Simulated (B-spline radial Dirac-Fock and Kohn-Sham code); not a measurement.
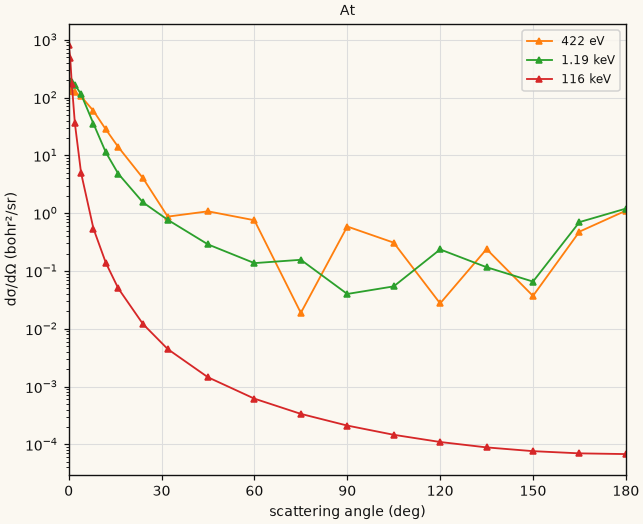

Differential cross section for elastic electron scattering against angle at 422 eV, 1.19 keV and 116 keV, computed at the marked angles. The figure is for neutral astatine. Level of theory: Dirac partial waves in the static Dirac–Fock field with Furness–McCarthy exchange, no polarisation or absorption; calculated with a B-spline radial code.

Q: Where are the minima at 422 eV?

A: Near 32° (0.87 bohr²/sr), 75° (0.019 bohr²/sr), 120° (0.027 bohr²/sr) and 150° (0.037 bohr²/sr), to the spacing of the grid.
